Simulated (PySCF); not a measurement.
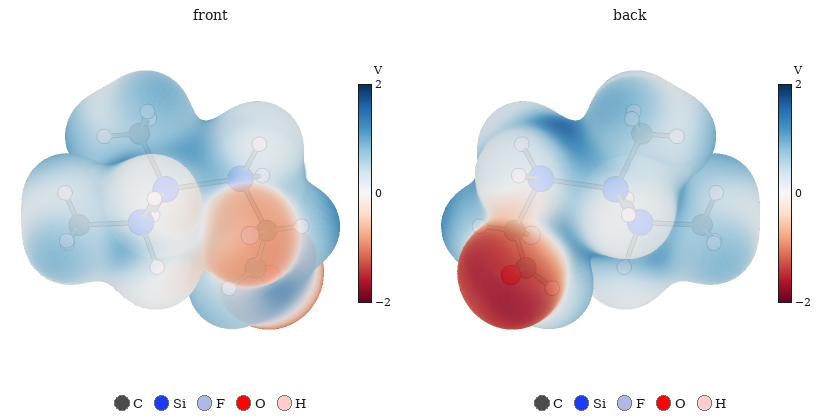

Figure. C4H13FOSi3. The electrostatic potential painted on the density surface at 0.002 e/bohr³, seen from the front and from behind; the colour scale runs from red (negative) to blue (positive).

Geometry: GFN2-xTB.

Theory: PBE0/pcSseg-1, SCF density, gas phase, non-relativistic in PySCF.

```xyz
22

C     2.6518   -0.0023   -2.1149
Si    1.5419    0.7135   -0.7438
Si   -0.0802   -0.8646   -0.1289
C     0.7272   -2.5281    0.3555
Si   -1.4969   -0.2758    1.6222
C    -1.8675    1.6298    1.3684
F    -0.6494    2.2885    1.2997
C    -2.6196    1.7831    0.1211
O    -3.7736    1.4715   -0.0324
H     3.1743   -0.8923   -1.7761
H     2.0693   -0.2775   -2.9897
H     3.4025    0.7149   -2.4344
H     2.4036    1.0874    0.3856
H     0.9348    1.9437   -1.2655
H    -0.9551   -1.1902   -1.2824
H     1.3746   -2.4211    1.2213
H     1.3321   -2.9210   -0.4562
H    -0.0189   -3.2797    0.5968
H    -0.9182   -0.2855    2.9746
H    -2.8397   -0.8446    1.7697
H    -2.4037    2.0223    2.2316
H    -1.9998    2.1473   -0.7232
```

Q: Which sites attract a positive test charge, and which a negative one?

A: A positive charge is drawn to the negative regions and a negative charge to the positive ones. The most negative region (about −1.6 V) lies over O9, the most positive (about +1.4 V) over Si5. O9 is a likely acceptor of a hydrogen bond.

Q: How polar is the molecule by this calculation?

A: Its dipole moment is 2.88 D.

Timing: the PBE0/pcSseg-1 NMR shielding run behind this (22 atoms in its input) took 2.2 min of wall time on one thread of Arm Neoverse N1, with a peak memory of 1.1 GiB. The host was shared with other jobs.
